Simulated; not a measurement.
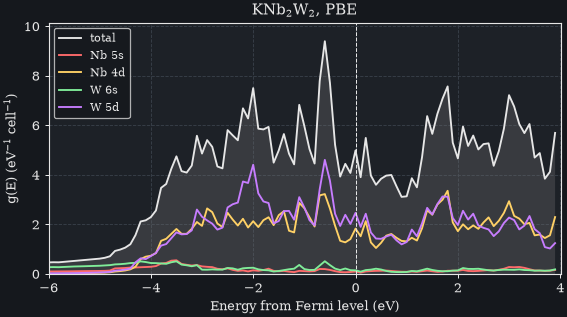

Density of states. Energies are counted from the Fermi level. The partial curves are projected on Löwdin-orthogonalised atomic shells.

System: KNb2W2, space group P4mm (No. 99), 5 atoms in the cell.

```cif
data_structure
_symmetry_space_group_name_H-M 'P4mm'
_symmetry_Int_Tables_number 99
_cell_length_a 2.7160
_cell_length_b 2.7160
_cell_length_c 13.6589
_cell_angle_alpha 90.000
_cell_angle_beta 90.000
_cell_angle_gamma 90.000
_cell_volume 100.75
loop_
_atom_site_label
_atom_site_type_symbol
_atom_site_symmetry_multiplicity
_atom_site_Wyckoff_symbol
_atom_site_fract_x
_atom_site_fract_y
_atom_site_fract_z
_atom_site_occupancy
K1 K 1 b 0.50000 0.50000 0.34652 1
Nb1 Nb 1 b 0.50000 0.50000 0.94069 1
Nb2 Nb 1 a 0.00000 0.00000 0.76380 1
W1 W 1 a 0.00000 0.00000 0.56698 1
W2 W 1 a 0.00000 0.00000 0.11257 1
```

Level of theory: DFT PBE, scalar-relativistic, plane waves, PAW, no spin polarisation, 14×14×4 k mesh, 420 eV cutoff, Gaussian smearing of 0.1 eV.

Metal or insulator, and how many states lie at the Fermi level?

It is a metal. The density of states at the Fermi level is about 4.6 per eV and cell (mean within 0.25 eV), or 0.92 per atom.

Which states dominate at the Fermi level?

By projected weight, the states within 0.3 eV of the Fermi level are W 5d (55 %) and Nb 4d (40 %).

The structure is an invented one, so it need not be a known or stable phase. Spin-orbit coupling is left out, which matters for W.

The PBE single point behind this (5 atoms in its input) took 2.2 min on one thread of Intel Xeon 6975P-C (Granite Rapids), with a peak memory of 0.76 GiB. The command was `dft run input.yaml --threads 1 --pin off --max-ram 2560MiB --backend cpu --events-out ev --progress --plain --runs-dir out`. The host was shared, so the time is rough. The program was a development build.
